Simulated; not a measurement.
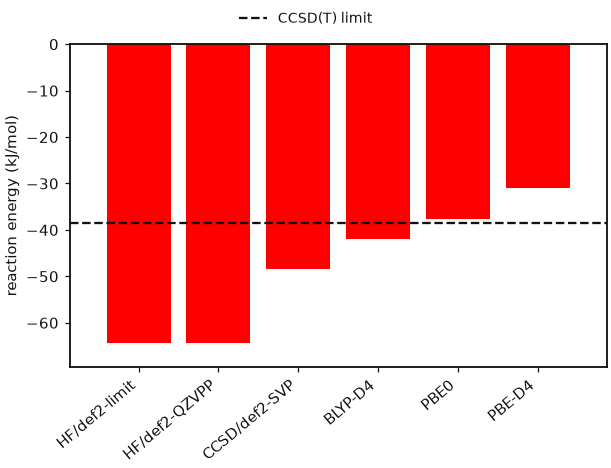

Electronic reaction energy of SiNH₄SeBr (N[SiH]([SeH])Br) + H₂O (O) → SiNH₄OBr (N[SiH](O)Br) + H₂Se ([SeH2]) (SMILES in brackets) at several levels (functionals in def2-TZVPP unless a basis is named), isolated molecules at PBE0-D4 triple-zeta geometries, minima by their frequencies, no zero-point or thermal terms. The line is frozen-core CCSD(T) at the basis limit (MP2 extrapolated from triple and quadruple zeta, plus CCSD(T) less MP2 in a smaller set). No dispersion term is added to PBE0. The distance of CCSD/def2-SVP to the limit includes basis error. The limit lies 7.0 kJ/mol from CCSD(T)/def2-TZVPP, so the line itself is uncertain by a part of that.

**What range do the values span, the line included?**

From −64.4 kJ/mol (HF/def2-limit) to −30.9 kJ/mol (PBE-D4).

**Give the values.**

```csv
level,kJ/mol,less CCSD(T) limit
HF/def2-limit,−64.4,−25.8
HF/def2-QZVPP,−64.3,−25.7
CCSD/def2-SVP,−48.4,−9.8
BLYP-D4,−42.0,−3.5
PBE0,−37.6,0.9
PBE-D4,−30.9,7.7
CCSD(T) limit,−38.6,0.0
```

Caveats: no scalar relativity up to krypton; outer-core shells are correlated without core-valence functions, which makes the correlated values less sure.
